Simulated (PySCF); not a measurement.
# RbF (SMILES [F][Rb]): levels of theory compared

Wanted: a comparison of 5 runs (SVWN5/STO-3G, BCCD(T)/STO-3G, CCSDT(Q)/STO-3G, CCSDTQ/STO-3G, NEVPT2(2,2)/STO-3G) of RbF. 

The results are computed with PySCF 2.14.0.

13 further runs of the same task are left out: 5 that didn't finish, 8 set aside as unsound or not needed.

## (1) The molecule

RbF: 2 atoms, total charge 0, spin state singlet. As SMILES, `[F][Rb]`. Geometry: relaxed at PBE0-D4/def2-TZVP.

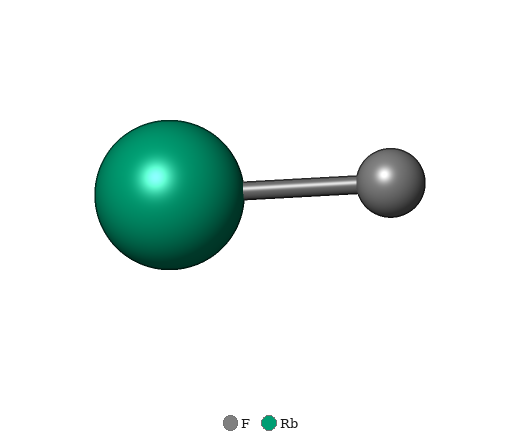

The structure, seen from a chosen angle (fluorine grey, rubidium teal).

## (2) The energy at SVWN5/STO-3G (run 1)

The input, input.xyz:

```xyz
2
FRb
F      0.000000     0.000000    -0.070970
Rb     0.000000     0.000000     2.268560
```

The input, calc.py:

```python
from pyscf import gto, dft

system = gto.M(
    atom='input.xyz',
    basis='sto-3g',
    max_memory=1860,
    verbose=4,
)

mf = dft.RKS(system)
mf.xc = 'svwn'
mf.grids.level = 5
mf.conv_tol = 1e-10
mf.kernel()
if not mf.converged:
    mf = mf.newton().run(mf.mo_coeff, mf.mo_occ)

e_tot = mf.e_tot
print('E(%s) = %.9f' % ('SVWN5', e_tot))
```

Started as:

```sh
$ OMP_NUM_THREADS=1 python calc.py
```

Standard output:

```text
PySCF version 2.14.0

[INPUT] num. atoms = 2
[INPUT] num. electrons = 46
[INPUT] charge = 0
[INPUT] spin (= nelec alpha-beta = 2S) = 0
[INPUT] symmetry False subgroup None
[INPUT] Mole.unit = angstrom
[INPUT] Symbol           X                Y                Z      unit          X                Y                Z       unit  Magmom
[INPUT]  1 F      0.000000000000   0.000000000000  -0.070970000000 AA    0.000000000000   0.000000000000  -0.134113863060 Bohr   0.0
[INPUT]  2 Rb     0.000000000000   0.000000000000   2.268560000000 AA    0.000000000000   0.000000000000   4.286957097143 Bohr   0.0

nuclear repulsion = 75.3211163081303
number of shells = 13
number of NR pGTOs = 81
number of NR cGTOs = 27
basis = sto-3g
ecp = {}

[... 38 lines left out ...]
WARN: HOMO 0.253522427501181 == LUMO 0.253522427501188
[... 22 lines left out ...]
converged SCF energy = -3002.75303464616
E(SVWN5) = -3002.753034646
```

Run time: 1.6 s. Hardware: 1 thread of Arm Neoverse V1, shared host; peak memory 0.14 GiB.

## (3) A single-point energy at BCCD(T)/STO-3G (run 2)

The input, input.py:

```python
from pyscf import gto, scf, cc
from pyscf.cc.bccd import bccd_kernel_

mol = gto.M(
    atom='F -0.000000 0.000000 -0.070970; Rb 0.000000 -0.000000 2.268560',
    max_memory=1860,
    basis='sto-3g',
    spin=0,
    verbose=3,
)

mf = scf.RHF(mol)
mf.conv_tol = 1e-10
mf.kernel()
if not mf.converged:
    mf = mf.newton().run(mf.mo_coeff, mf.mo_occ)

mycc = cc.CCSD(mf, frozen=15).run()
mycc = bccd_kernel_(mycc, diis=True)
e_t = mycc.ccsd_t()
energy = mycc.e_tot + e_t
print('Final energy', energy)
```

Started as:

```sh
$ OMP_NUM_THREADS=1 python input.py
```

Standard output:

```text
converged SCF energy = -3005.60886993717
E(CCSD) = -3005.660977299154  E_corr = -0.05210736198869442
BCCD loop starts.

[... 23 lines left out ...]
CCSD converged
[... 26 lines left out ...]
CCSD converged
[... 25 lines left out ...]
CCSD converged
[... 22 lines left out ...]
CCSD converged
[... 3 lines left out ...]
Final energy -3005.663862731932
```

Wall time 1.1 s (1 thread of Arm Neoverse V1, shared host); peak memory 0.1 GiB.

## (4) The energy at CCSDT(Q)/STO-3G (run 3)

input.xyz is that of step 2.

The input, calc.py:

```python
from pyscf import gto, scf, cc

mol = gto.Mole()
mol.atom = 'input.xyz'
mol.basis = 'sto-3g'
mol.verbose = 3
mol.max_memory = 1860
mol.build()

hf = scf.RHF(mol)
hf.conv_tol = 1e-10
hf.kernel()
if not hf.converged:
    hf = hf.newton().run(hf.mo_coeff, hf.mo_occ)

mycc = cc.CCSDT(hf, frozen=15)
mycc.kernel()
e_bracket, e_q = mycc.ccsdt_q()
e_tot = mycc.e_tot + e_q
print('E = %.10f Eh' % e_tot)
```

Started as:

```sh
$ OMP_NUM_THREADS=1 python calc.py
```

Standard output:

```text
converged SCF energy = -3005.60886993717
_make_eris_incore_RCCSDT

WARN: A large `blksize` is being used, which may cause large memory consumption
      for storing contraction intermediates. If memory is sufficient, consider using
      `pyscf.cc.rccsdt_highm.RCCSDT` instead.

RCCSDT converged
E(RCCSDT) = -3005.664453212063   E_corr = -0.05558327489748083
E_corr(same-spin) = -0.00762349050549993
E_corr(oppo-spin) = -0.0479597843919809
_make_eris_incore_RCCSDT
E = -3005.6648695259 Eh
```

Run time: 2.1 s. Hardware: 1 thread of Arm Neoverse V1, shared host; peak memory 0.1 GiB.

Run 4 isn't shown in full; the table further down has it.

## (5) The energy at NEVPT2(2,2)/STO-3G (run 5)

The input, run.py:

```python
import numpy
from pyscf import gto, scf, mp, mcscf, mrpt

mol = gto.M(
    atom='''
F    0.000000   0.000000  -0.070970
Rb   0.000000   0.000000   2.268560
''',
    max_memory=1860,
    basis='sto-3g',
    verbose=3,
)

hf = mol.RHF()
hf.conv_tol = 1e-10
hf.kernel()
if not hf.converged:
    hf = hf.newton().run(hf.mo_coeff, hf.mo_occ)

pt = mp.MP2(scf.addons.convert_to_uhf(hf)).run()
noons, natorbs = mcscf.addons.make_natural_orbitals(pt)
print('natural occupations', numpy.round(noons[:40], 4))
cas = mcscf.CASSCF(hf, 2, 2)
cas.fix_spin_(ss=0.0)
cas.natorb = True
cas.kernel(natorbs)
e_pt2 = mrpt.NEVPT(cas).kernel()
etot = cas.e_tot + e_pt2
print('Final energy', etot)
```

Started as:

```sh
$ OMP_NUM_THREADS=1 python run.py
```

Standard output:

```text
converged SCF energy = -3005.60886993717
E(UMP2) = -3005.64899831899  E_corr = -0.0401283818277577
E(SCS-UMP2) = -3005.65126860448  E_corr = -0.0423986673101046
natural occupations [2.     2.     2.     2.     2.     2.     2.     2.     2.     2.
 2.     2.     2.     2.     2.     1.9994 1.9988 1.9981 1.9981 1.9965
 1.9958 1.9958 1.9621 0.0393 0.006  0.006  0.0042]
CASSCF energy = -3005.63883802638
CASCI E = -3005.63883802638  E(CI) = -0.899887336714983  S^2 = 0.0000000
Sr    (-1)',   E = -0.00000000001770
Si    (+1)',   E = -0.00000000000317
Sijrs (0)  ,   E = -0.01322986740714
Sijr  (+1) ,   E = -0.00270314532890
Srsi  (-1) ,   E = -0.00040830166591
Srs   (-2) ,   E = -0.00006264266923
Sij   (+2) ,   E = -0.00034892422388
Sir   (0)' ,   E = -0.00435306111338
Nevpt2 Energy = -0.021105942429312
Final energy -3005.659943968814
```

Run time: 0.97 s. Hardware: 1 thread of Arm Neoverse V1, shared host; peak memory 0.12 GiB.

## (6) Overview of the runs

```csv
run,level,integration grid,frozen core orbitals,energy (Eh),dipole moment (D) of the reference,wall time
1,SVWN5/STO-3G,5,–,-3002.753035,4.63,1.6 s
2,BCCD(T)/STO-3G,–,15,-3005.663863,–,1.1 s
3,CCSDT(Q)/STO-3G,–,15,-3005.664870,7.46,2.1 s
4,CCSDTQ/STO-3G,–,15,-3005.664600,7.46,14 s
5,"NEVPT2(2,2)/STO-3G",–,–,-3005.659944,7.46,0.97 s
```

## (7) Summary of results

| quantity | value |
| --- | --- |
| run 5: total energy | -3005.65994 Eh |
| run 5: dipole moment (Hartree–Fock density) | 7.46 D |
| run 5: HOMO energy (Hartree–Fock orbitals) | -1.98 eV |
| run 5: LUMO energy (Hartree–Fock orbitals) | 8.26 eV |
| run 5: HOMO–LUMO gap (Hartree–Fock orbitals) | 10.25 eV |

What this shows: In runs 1, 2, 3, 4, 5 the basis is minimal, so the values are rough. In runs 1, 2, 3, 4, 5 relativity is left out where basis or elements ask for it. All runs together took 20 s, the longest 14 s.
